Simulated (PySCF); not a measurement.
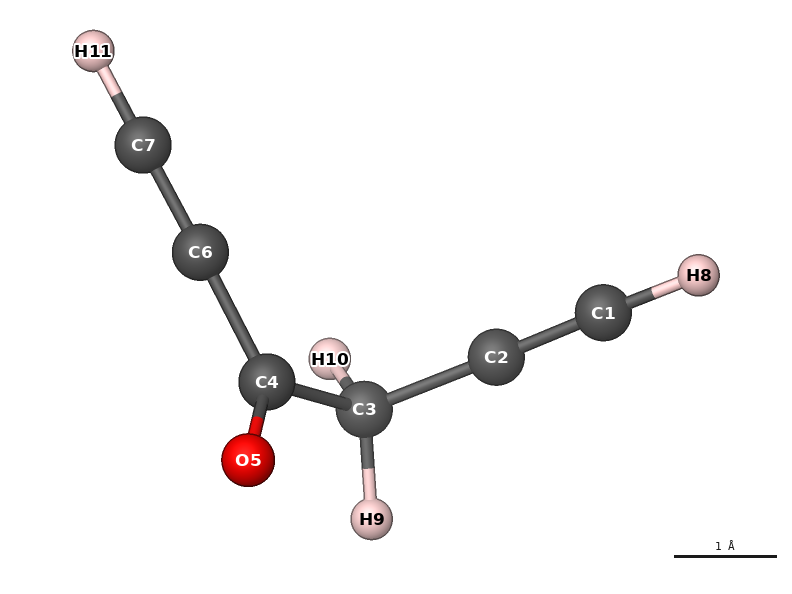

Orthographic view with a scale bar. Geometry: a distorted geometry made from a computed GFN2-xTB structure, not a minimum.

Write Cartesian coordinates in Å in the frame of the picture: x to the right, y up, z towards the viewer, origin at the mean of the atomic positions.

```xyz
11
C6H4O
C    2.52   0.07   0.10
C    1.47  -0.36  -0.26
C    0.17  -0.88  -0.65
C   -0.79  -0.61   0.50
O   -0.97  -1.38   1.41
C   -1.44   0.67   0.40
C   -2.01   1.72   0.29
H    3.46   0.44   0.39
H    0.24  -1.96  -0.81
H   -0.17  -0.38  -1.56
H   -2.49   2.65   0.20
```

Run time: the PBE0/pcSseg-1 NMR shielding run behind this (11 atoms in its input) took 16 s (wall time) on one thread (processor not recorded).
